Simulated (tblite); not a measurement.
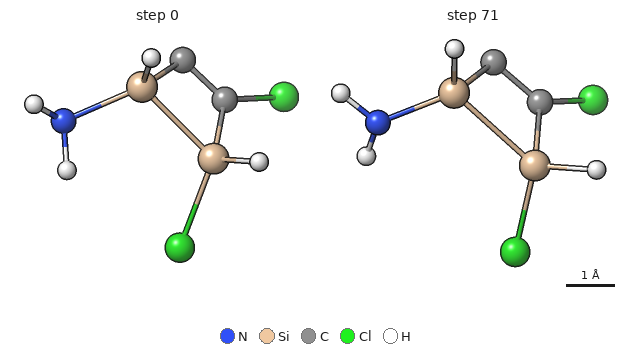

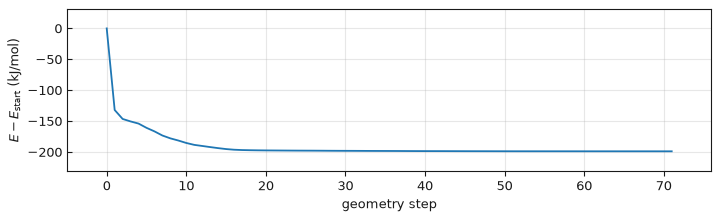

First and last geometry of a relaxation of C2H4Cl2NSi2 (multiplicity 2), with the history of the run. A ball-and-stick model, seen from a free direction.

These are results of GFN2-xTB geometry optimisation, gas phase (tblite), not measurements. 

What do the curves and the structures tell?

Answer. It converged. The largest moves after the best rigid fit, 0.58 Å, are those of H atoms. By element the largest moves are H 0.58 Å, Cl 0.44 Å, N 0.41 Å, Si 0.28 Å, C 0.10 Å. Among the contacts that change: C–Si 1.703 → 1.905 Å, C–Si 1.753 → 1.949 Å, Si–Si 2.168 → 2.333 Å, C–Cl 1.852 → 1.717 Å. Bond angles that change, for instance: Si–Si–H 110.1° → 126.9°, Si–Si–H 110.9° → 124.3°, Si–N–H 108.8° → 119.4°. Over 71 geometry steps the energy falls by 198.8 kJ/mol.

| step | E − E(0), kJ/mol |
| --- | --- |
| 0 | 0.00 |
| 1 | -131.99 |
| 2 | -146.48 |
| 3 | -150.49 |
| 4 | -153.97 |
| 5 | -160.85 |
| 6 | -166.58 |
| 7 | -173.29 |
| 8 | -177.88 |
| 9 | -181.39 |
| 10 | -185.35 |
| 13 | -191.98 |
| 16 | -196.25 |
| 20 | -197.38 |
| 23 | -197.63 |
| 26 | -197.79 |
| 29 | -198.01 |
| 32 | -198.15 |
| 36 | -198.31 |
| 39 | -198.47 |
| 42 | -198.54 |
| 45 | -198.63 |
| 49 | -198.72 |
| 52 | -198.77 |
| 55 | -198.79 |
| 58 | -198.80 |
| 61 | -198.81 |
| 65 | -198.82 |
| 68 | -198.83 |
| 71 | -198.83 |

The GFN2-xTB geometry optimisation behind this (11 atoms in its input) needed 0.95 s on one thread of Arm Neoverse N1, with a peak memory of 0.18 GiB. The host was shared with other jobs.
